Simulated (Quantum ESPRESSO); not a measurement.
# Bands of As along high-symmetry lines

A single layer of As with a hexagonal cell, 1.4 Å from its lowest to its highest nuclei, a = 3.611 Å in the plane. These bands were taken from a PBE calculation with spin–orbit coupling by Quantum ESPRESSO (a plane-wave cutoff of 1034 eV). Dots are the computed points. Zero is the top of the valence band.

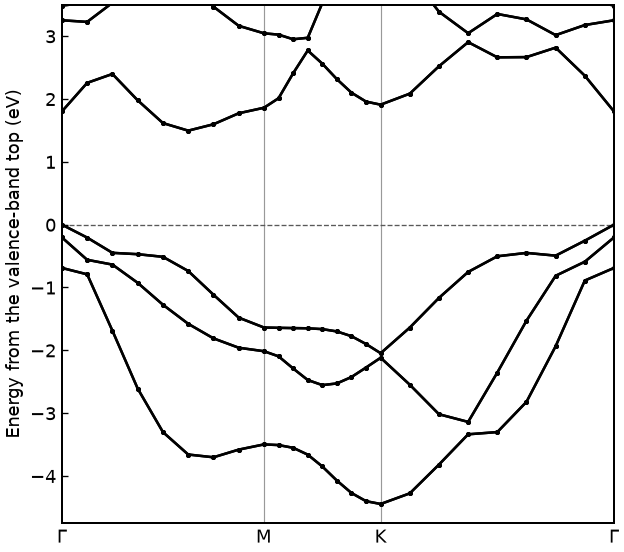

Along this path the valence-band top lies at Γ and the conduction-band bottom between M and Γ (about 38 % of the way from M). The gap between them is 1.50 eV and indirect; the smallest vertical gap is 1.80 eV, at Γ. The top valence bands (3 of them) reach down to −4.4 eV. Gaps from PBE tend to fall short of measured ones, often by a third or more.

Measured cost of this study's runs, whether or not they are used above (Quantum ESPRESSO's pw.x, PBE, spin-orbit, As, 2 atoms, cutoff 76 Ry), all on 4 MPI ranks of Arm Neoverse V1, shared host:

| run | k-mesh | wall time |
| --- | --- | --- |
| SCF | 12×12×1 | 1.7 min |
| bands at fixed density | – | 43 s |

Each time is that of one step. Some steps read the files of earlier runs, which need not all be listed here.

[This study's Quantum ESPRESSO runs used version 7.5.]
